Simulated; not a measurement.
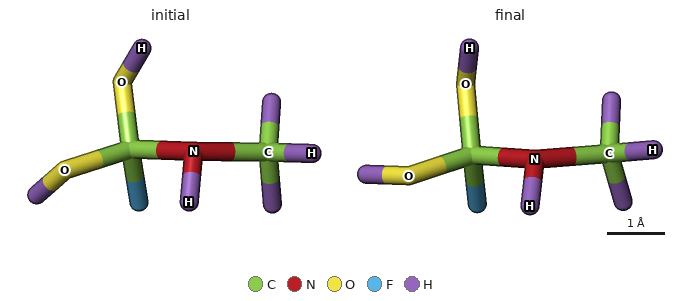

The structure of C2H6FNO2 (coarse preliminary run) before (left) and after (right) a relaxation, at one scale.

A stick model, seen at a tilt.

The start comes from a force field.

Level of theory: RKS PBE-D4/def2-SVP.

Input
```yaml
crystal:
  periodic: [false, false, false]
  atoms:
    - {symbol: C, position_ang: [0.258100, -1.258100, 0.942400]}
    - {symbol: N, position_ang: [0.666900, -0.395600, -0.180100]}
    - {symbol: C, position_ang: [-0.252700, 0.689700, -0.452900]}
    - {symbol: O, position_ang: [-1.299200, 0.250600, -1.071200]}
    - {symbol: O, position_ang: [0.409200, 1.632800, -1.250900]}
    - {symbol: F, position_ang: [-0.566300, 1.338700, 0.696100]}
    - {symbol: H, position_ang: [0.946600, -2.028100, 1.096500]}
    - {symbol: H, position_ang: [-0.725800, -1.649900, 0.713800]}
    - {symbol: H, position_ang: [0.149500, -0.626700, 1.905800]}
    - {symbol: H, position_ang: [1.549100, 0.052100, 0.105100]}
    - {symbol: H, position_ang: [-1.029500, -0.516100, -1.539400]}
    - {symbol: H, position_ang: [-0.028900, 2.455400, -0.931300]}
basis:
  gaussian: {orbitals: def2-SVP}
hamiltonian: {xc: pbe, dispersion: d4}
relax: {f_tol: 0.03, max_steps: 200}
```

Command:
```bash
dft run in.yaml --threads 4 --pin off --events-out ev --progress --plain --max-ram 10444MiB
```

**What changed between the two?**

H12 moves most after the best rigid fit: 0.43 Å. Largest moves by element: H 0.43 Å, N 0.15 Å, F 0.14 Å, O 0.14 Å, C 0.11 Å. Near-neighbour distances that change, for instance: C3–O4 1.292 → 1.394 Å, C1–H7 1.044 → 1.107 Å, C3–F6 1.356 → 1.405 Å, C1–H9 1.157 → 1.115 Å. Among the angles between lasting bonds that change: O4–C3–F6 112.4° → 102.6°, C1–N2–H10 106.3° → 113.2°, C3–O5–H12 99.6° → 105.7°. Among other motions, groups turn about C3–O5 by about 30°, C3–O4 by about 20°. The energy falls by 60.6 kJ/mol in 8 geometry steps. The largest force component goes from 4.5 to 0.023 eV/Å.

The run behind this (12 atoms in its input) took 12 s (wall time) on 4 threads of Arm Neoverse V2. The host was shared, so the time is rough. The program was a development build.
